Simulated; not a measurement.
**CH$_{5}$BFNOSi: one change and its effect**

System: CH$_{5}$BFNOSi.
Method of run 1: RKS wB97M-V/def2-SVP.

The geometry comes from this level: PBE0-D4/def2-TZVP. Text and figures count atoms from 1; the logs count them from 0 in places.

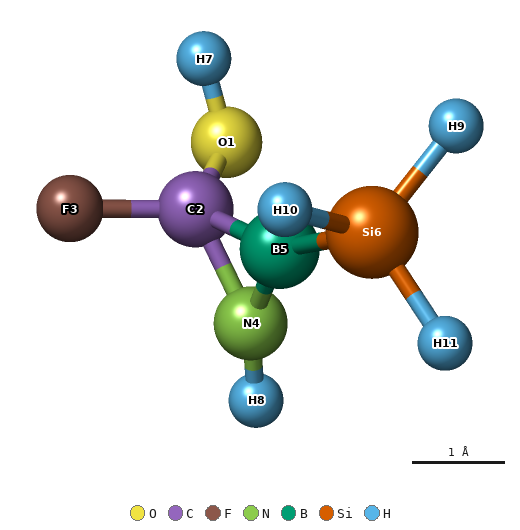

Fig. 1: The input geometry (ball-and-stick view, seen at a tilt; atoms are numbered from 1 in the order of the input).

## Input, run 1
```yaml
crystal:
  periodic: [false, false, false]
  atoms:
    - {symbol: O, position_ang: [-0.016988, -2.378969, 0.539064]}
    - {symbol: C, position_ang: [0.662873, -1.213013, 0.293417]}
    - {symbol: F, position_ang: [1.901120, -1.278588, 0.900567]}
    - {symbol: N, position_ang: [0.670170, -0.766884, -1.027344]}
    - {symbol: B, position_ang: [0.080375, 0.143619, -0.196139]}
    - {symbol: Si, position_ang: [-0.824337, 1.910761, -0.055254]}
    - {symbol: H, position_ang: [-0.184985, -2.436228, 1.484260]}
    - {symbol: H, position_ang: [0.956843, -1.133245, -1.922037]}
    - {symbol: H, position_ang: [-2.163307, 1.728018, 0.566345]}
    - {symbol: H, position_ang: [-0.019217, 2.805029, 0.818585]}
    - {symbol: H, position_ang: [-0.997047, 2.562499, -1.380964]}
basis:
  gaussian: {orbitals: def2-SVP}
hamiltonian: {xc: {name: wB97M-V}}
output: {orbitals: {seedname: orbitals}}
```

Hardware: 4 threads of Oxide Virtual Turin-like, 27 GiB of memory available, shared host.

## Output (run 1)
```
Functional definition: wB97M-V
  parameter omega = 0.3/bohr
  parameter cx = 0.15
  parameter cx01 = 1.007
  parameter cx10 = 0.259
  parameter css00 = 0.443
  parameter css04 = -1.437
  parameter css10 = -4.535
  parameter css20 = -3.390
  parameter css43 = 4.278
  parameter cos00 = 1.000
  parameter cos10 = 1.358
  parameter cos20 = 2.924
  parameter cos21 = -8.812
  parameter cos60 = -1.390
  parameter cos61 = 9.142
  parameter b = 6.0
  parameter c = 0.01
  gx(w, u) = 1 - cx + cx01*u + cx10*w
  gss(w, u) = css00 + css04*u^4 + css10*w + css20*w^2 + css43*w^4*u^3
  gos(w, u) = cos00 + cos10*w + (cos20 + cos21*u)*w^2 + (cos60 + cos61*u)*w^6
  exchange = spin_sum(e_x_unif_sr(omega)*gx(b97_w, b97_u_x)) + cx*exact_x_sr(omega) + exact_x_lr(omega)
  correlation = spin_sum(e_c_pw_mod_same_spin*gss(b97_w, b97_u_same))
      + integral(e_c_pw_mod_opposite_spin*gos(b97_w_opposite, b97_u_opposite)) + vv10(b, c)
1261 factors; their error is unknown
322 factors; integrals over basis functions are off by at most 7.6e-6 eV
mean field evaluation 1: about -15909.0012 eV, gradient 4.9e1 eV
mean field evaluation 2: about -15909.8570 eV, gradient 4.7e1 eV
mean field evaluation 4: about -15913.5901 eV, gradient 1.8e0 eV
mean field evaluation 8: about -15913.5981 eV, gradient 2.7e-2 eV
mean field evaluation 16: about -15913.5871 eV, gradient 9.8e-5 eV
mean field -15913.58714371 eV, -584.8135409146 hartree, gradient 1.3e-5 eV, S^2 0.000000; 0 other end points of the search recorded, 0 dependent functions left out
reference -15913.58718682 eV, -584.8135424987 hartree; 27, 27 occupied and 86, 86 virtual orbitals, 1261 factors
Total energy: -15913.58718682 eV, -584.8135424987 hartree
```

Run 2 used a changed input.

## The two runs side by side

| quantity | run 1 | run 2 |
| --- | --- | --- |
| outcome | converged | converged |
| total energy (hartree) | −584.813542 | −585.291333 |
| HOMO (eV) | −9.54 | −9.73 |
| LUMO (eV) | 1.25 | 0.88 |
| basis functions | 113 | 505 |
| wall time (shared host) | 3.3 s | 16 s |

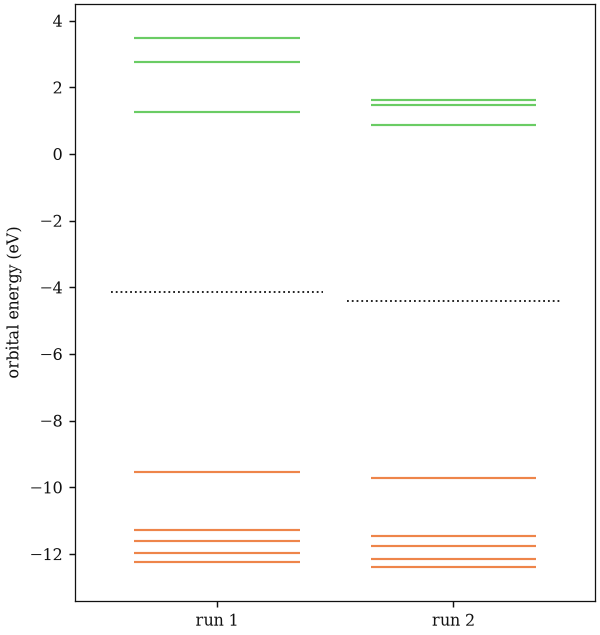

Fig. 2: The five highest filled and three lowest empty orbital energies of the two runs; the dotted lines part filled from empty levels. The HOMO–LUMO gap is 10.78 eV in run 1 and 10.61 eV in run 2.

What was changed in the input?

The change (lines with − go, lines with + come):
```diff
-  gaussian: {orbitals: def2-SVP}
+  gaussian: {orbitals: "def2-QZVPP.json"}
```

The total energy of run 2 is 299.8 kcal/mol lower, which measures the change of settings and not a stability. The HOMO goes from −9.54 to −9.73 eV. The LUMO goes from 1.25 to 0.88 eV. The basis functions go from 113 to 505. On the same kind of shared host run 2 took about 4.7 times as long.

## Output (run 2)
```
Functional definition: wB97M-V
  parameter omega = 0.3/bohr
  parameter cx = 0.15
  parameter cx01 = 1.007
  parameter cx10 = 0.259
  parameter css00 = 0.443
  parameter css04 = -1.437
  parameter css10 = -4.535
  parameter css20 = -3.390
  parameter css43 = 4.278
  parameter cos00 = 1.000
  parameter cos10 = 1.358
  parameter cos20 = 2.924
  parameter cos21 = -8.812
  parameter cos60 = -1.390
  parameter cos61 = 9.142
  parameter b = 6.0
  parameter c = 0.01
  gx(w, u) = 1 - cx + cx01*u + cx10*w
  gss(w, u) = css00 + css04*u^4 + css10*w + css20*w^2 + css43*w^4*u^3
  gos(w, u) = cos00 + cos10*w + (cos20 + cos21*u)*w^2 + (cos60 + cos61*u)*w^6
  exchange = spin_sum(e_x_unif_sr(omega)*gx(b97_w, b97_u_x)) + cx*exact_x_sr(omega) + exact_x_lr(omega)
  correlation = spin_sum(e_c_pw_mod_same_spin*gss(b97_w, b97_u_same))
      + integral(e_c_pw_mod_opposite_spin*gos(b97_w_opposite, b97_u_opposite)) + vv10(b, c)
1579 factors; their error is unknown
402 factors; integrals over basis functions are off by at most 1.1e-5 eV
mean field evaluation 1: about -15920.3509 eV, gradient 6.0e1 eV
mean field evaluation 2: about -15920.9572 eV, gradient 5.9e1 eV
mean field evaluation 4: about -15926.5778 eV, gradient 2.5e0 eV
mean field evaluation 8: about -15926.5895 eV, gradient 4.4e-2 eV
mean field evaluation 16: about -15926.5885 eV, gradient 1.4e-4 eV
mean field -15926.58845319 eV, -585.2913302253 hartree, gradient 3.5e-5 eV, S^2 0.000000; 0 other end points of the search recorded, 0 dependent functions left out
reference -15926.58852255 eV, -585.2913327742 hartree; 27, 27 occupied and 478, 478 virtual orbitals, 1579 factors
Total energy: -15926.58852255 eV, -585.2913327742 hartree
```
